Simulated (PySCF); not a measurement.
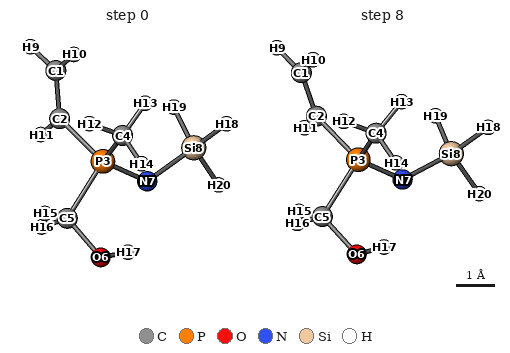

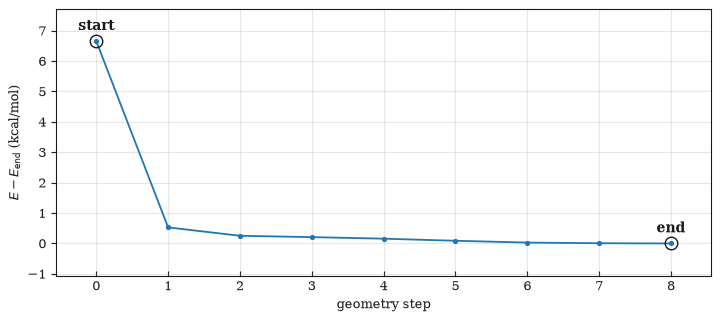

First and last geometry of a relaxation of C$_{4}$H$_{12}$NOPSi, with the history of the run. A ball-and-stick model, seen at a tilt.

The start comes from GFN2-xTB. Its atoms were then displaced at random by about 0.01 Å.

The calculation used PySCF 2.14.0, density-fitted response routines, PBE0-D3(BJ)/def2-SVP geometry optimisation, gas phase. 

What do the curves and the structures tell?

It converged. The atom that moves furthest after the best rigid fit is H10 (0.56 Å). Largest moves by element: H 0.56 Å, C 0.32 Å, Si 0.18 Å, O 0.09 Å, N 0.06 Å, P 0.05 Å. Among the contacts that change: Si8–H20 1.430 → 1.495 Å, Si8–H18 1.459 → 1.506 Å, C4–H14 1.054 → 1.100 Å, C1–H10 1.059 → 1.094 Å. Bond angles that change, for instance: P3–N7–Si8 128.6° → 136.2°, N7–Si8–H20 102.6° → 109.6°, H18–Si8–H20 113.0° → 107.0°. Over 8 geometry steps the energy falls by 6.66 kcal/mol.

The PBE0-D3(BJ)/def2-SVP geometry optimisation behind this (20 atoms in its input) took 1.8 min on one thread of Intel Xeon 6975P-C, with a peak memory of 0.87 GiB. The host was shared, so the time is rough.
